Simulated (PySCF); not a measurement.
## Run report: CH5FSi, frequency calculation

CH5FSi, SMILES C[SiH2]F, computed with PBE0/pcSseg-1 displacements along normal modes, gas phase (PySCF 2.14.0).

The input sets isotopic masses.

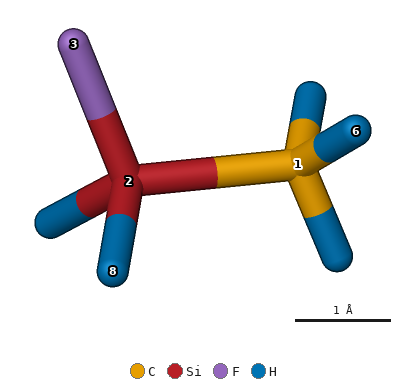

The structure as given in the input (stick view, seen at a tilt; atoms are numbered from 1 in the order of the input). Bond lengths as drawn: C–H 1.10 Å, C–Si 1.86 Å, F–Si 1.63 Å and H–Si 1.49 Å.

**The input**
```
{"job": {"xc": "PBE0", "basis": "pcSseg-1", "grid": 2, "temperatures": [100, 400], "kind": "vib", "mass_numbers": [12, 28, 19, 1, 2, 1, 1, 1]}, "charge": 0, "multiplicity": 1}
C      0.985882     0.068531    -0.030472
Si    -0.863299    -0.090798     0.029221
F     -1.539472     1.128244    -0.811993
H      1.455214    -0.740075     0.543969
H      1.360491     0.010089    -1.058565
H      1.319058     1.020435     0.398166
H     -1.315024    -1.362447    -0.592711
H     -1.366620     0.003670     1.424125
```

The first line tells a small driver script what to run in PySCF; the rest is the geometry in Å.

Run on 1 CPU thread, shared host.

Launch command:
```bash
OMP_NUM_THREADS=1 python <driver script> task.json out
```

**Output**
```
mode    cm-1    km/mol   phi_rrr   E(+)/cm-1  E(-)/cm-1
  1    145.40     0.39      -6.3      56.84      51.93
  2    230.43     6.46       0.2      44.25      40.12
  3    459.41     7.80      -1.3      85.10      83.84
  4    676.81     2.35     -65.7     119.36     124.97
  5    702.80    56.15      15.4     127.36     126.09
  6    735.08    40.69     -23.7     133.78     132.02
  7    832.19    53.18     -32.2     148.15     151.83
  8    844.33    41.15     113.8     157.07     147.23
  9    961.77   260.97      13.1     175.31     171.43
 10    981.69   168.66     -59.9     176.48     177.44
 11   1201.34    52.33     109.1     220.27     213.50
 12   1256.60     1.90       5.8     226.99     225.68
 13   1416.19    15.55      73.9     258.20     251.95
 14   2271.03   157.79    -257.9     400.77     419.66
 15   2272.25   104.45     871.8     442.26     378.82
 16   2286.02    12.90   -1064.9     375.57     452.44
 17   3082.63     1.00    1353.6     606.08     509.37
 18   3143.09     1.39    -531.6     549.35     588.39
```

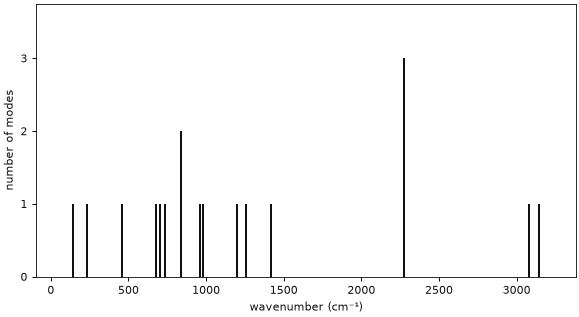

Harmonic vibrational wavenumbers from the force constants; neighbouring modes closer than 14 cm⁻¹ are counted in one stick. 18 modes from 145 to 3143 cm⁻¹, none imaginary.

**Results in brief**

- outcome: converged
- wavenumbers, lowest and highest: 145 and 3143 cm⁻¹
- wall time: 3.5 min
- peak memory: 0.44 GiB

Hardware used: one thread of Intel Xeon Platinum 8488C. The machine was shared with other jobs.
